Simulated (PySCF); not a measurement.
C$_{2}$HF$_{3}$O$_{2}$: frequency calculation

C$_{2}$HF$_{3}$O$_{2}$, SMILES O=C(O)C(F)(F)F, computed with PBE/def2-SVP displacements along normal modes, gas phase (PySCF 2.14.0).

The input sets isotopic masses.

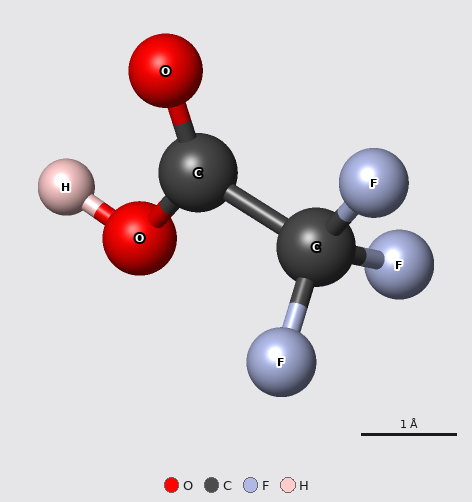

Fig. 1: The structure (ball-and-stick view, seen at a tilt).

The input
```
{"job": {"xc": "PBE", "basis": "def2-SVP", "grid": 2, "temperatures": [250, 400], "j": false, "kind": "vib", "mass_numbers": [16, 12, 16, 13, 19, 19, 19, 1]}, "charge": 0, "multiplicity": 1}
O      0.870957     0.422652     1.466024
C      0.542279     0.141574     0.338384
O      1.364051     0.000915    -0.715731
C     -0.924888    -0.115481    -0.099089
F     -1.056449    -1.369702    -0.577739
F     -1.748365     0.037318     0.942569
F     -1.284699     0.749357    -1.069185
H      2.273343     0.171017    -0.383493
```

The first line tells a small driver script what to run in PySCF; the rest is the geometry in Å.

Run on 1 CPU thread, shared host.

Launched with:
```bash
OMP_NUM_THREADS=1 python <driver script> task.json out
```

Output
```
mode    cm-1    km/mol   phi_rrr   E(+)/cm-1  E(-)/cm-1
  1     23.86     1.48       5.9      15.78      15.29
  2    228.12     0.97      -3.7      41.06      41.44
  3    229.63     0.33      15.4      42.35      40.71
  4    380.78     1.77      29.0      69.73      67.43
  5    413.32     0.07      23.9      75.32      73.50
  6    492.81     0.84       3.1      88.91      88.99
  7    571.32     7.83     -11.3     102.51     103.19
  8    611.73    82.76       9.4     121.80     121.75
  9    649.86    72.12      14.2     117.42     116.81
 10    767.13    41.80       1.4     138.20     138.36
 11    779.28     4.48      85.4     143.28     137.38
 12   1117.32   264.09    -123.7     196.88     206.02
 13   1134.42   269.53     -11.9     204.21     205.09
 14   1157.43   268.82      22.7     209.67     207.70
 15   1209.31    75.56    -212.0     210.38     225.94
 16   1377.50    26.51     -88.2     245.03     251.12
 17   1845.55   245.30    -559.9     313.06     353.22
 18   3620.72    69.64    2568.6     752.32     567.95
```

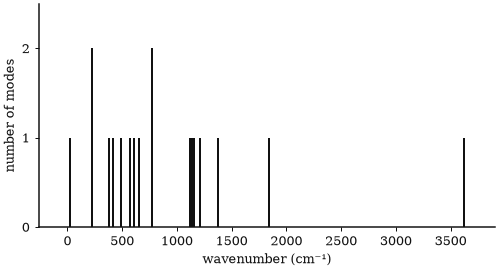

Fig. 2: Harmonic vibrational wavenumbers from the force constants; neighbouring modes closer than 16 cm⁻¹ are counted in one stick. 18 modes from 24 to 3621 cm⁻¹, none imaginary.

Key numbers

| quantity | value |
| --- | --- |
| outcome | converged |
| wavenumbers, lowest and highest | 24 and 3621 cm⁻¹ |
| wall time | 6.1 min |
| peak memory | 0.51 GiB |

Hardware used: one thread of Intel Xeon Platinum 8488C. The machine was shared with other jobs.
